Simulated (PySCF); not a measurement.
**C6H14N2Si (SMILES C#CC[C@H](CNC)N[SiH3]): density, localisation and related maps**

Input

```
{"job": {"kind": "nmr", "xc": "PBE0", "basis": "pcSseg-1"}, "charge": 0, "multiplicity": 1}
C      2.659773    -2.586817     0.510977
C      2.220654    -1.651546    -0.092815
C      1.686410    -0.515930    -0.811636
C      0.521348     0.153426    -0.055666
C     -0.682340    -0.787685     0.035278
N     -1.676851    -0.227937     0.926439
C     -2.934890    -0.939769     0.892236
N      0.126931     1.390215    -0.684031
Si     0.794619     2.924591    -0.300149
H      3.046286    -3.407829     1.036730
H      2.478787     0.224534    -0.954555
H      1.338933    -0.842844    -1.797508
H      0.845718     0.392272     0.961276
H     -1.080738    -0.960060    -0.984938
H     -0.362155    -1.753919     0.437916
H     -1.818899     0.747816     0.676434
H     -3.384435    -0.993376    -0.113018
H     -2.768118    -1.959167     1.243452
H     -3.638230    -0.451232     1.564014
H     -0.218735     1.236386    -1.620542
H     -0.005255     3.856413    -1.092064
H      0.627189     3.090230     1.142214
H      2.219248     3.089213    -0.637030
```

Launched as:

```sh
OMP_NUM_THREADS=1 python probes_run.py task.json out
```

Geometry: GFN2-xTB.

The calculation used PySCF, PBE0/pcSseg-1, SCF density, gas phase, non-relativistic.

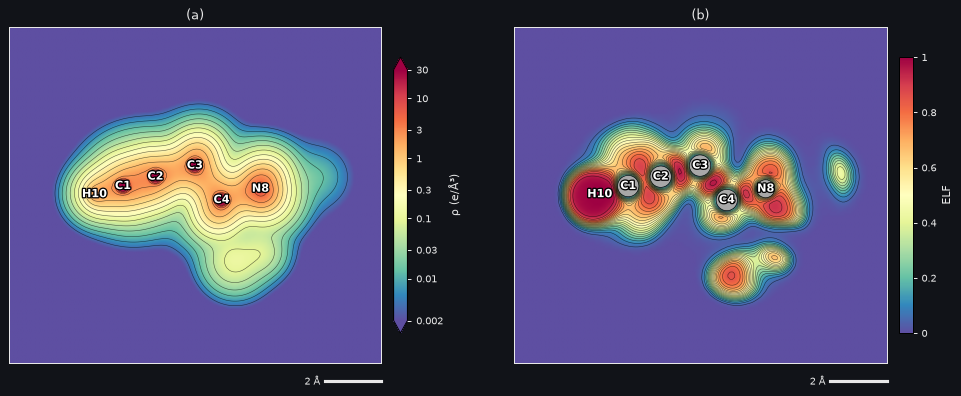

Figure 1. (a) electron density; (b) ELF on the plane of atoms C2, C3 and C4. Grey discs cover the atomic cores in the ELF map.

What do the fields say about this system?

Atoms in the plane: C, N and H. C–C (1.20 Å): the density is about 2.8 e/Å³ at the midpoint; the ELF peaks at about 0.85 between the atoms: a short, multiple covalent bond. C–N (1.44 Å): ρ at the midpoint is about 1.9 e/Å³; the ELF peaks at about 0.90 between the atoms, as expected for a covalent bond. C–H (1.05 Å): ρ at the midpoint is about 2.1 e/Å³; the ELF climbs to about 1 towards the hydrogen, as it does in any bond to H (an ordinary covalent bond to hydrogen). The ELF also peaks beside N8, away from the bonds: lone-pair regions.

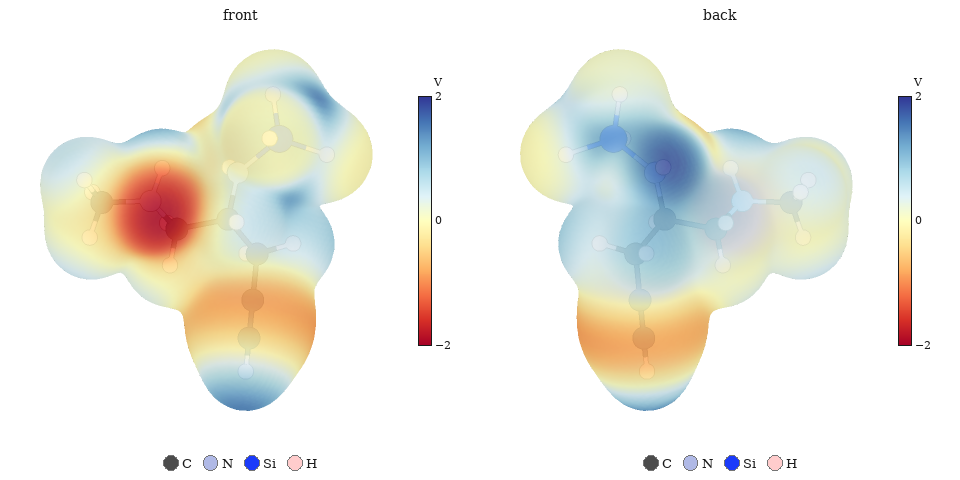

Figure 2. The molecular electrostatic potential painted on the density surface at 0.002 e/bohr³, seen from the front and from behind; the colour scale runs from red (negative) to blue (positive).

Which sites attract a positive test charge, and which a negative one?

A positive charge is drawn to the negative regions and a negative charge to the positive ones. The most negative region (about −1.8 V, or −42 kcal/mol for a unit charge) lies over N6, the most positive (about +1.7 V, or +39 kcal/mol for a unit charge) over H20. N6 is a likely acceptor of a hydrogen bond.

What dipole moment does the calculation give?

Its dipole moment is 1.61 D.

Timing: the PBE0/pcSseg-1 NMR shielding run behind this (23 atoms in its input) took 1.9 min of wall time on one thread of Arm Neoverse N1, with a peak memory of 1 GiB. The host was shared, so the time is rough.
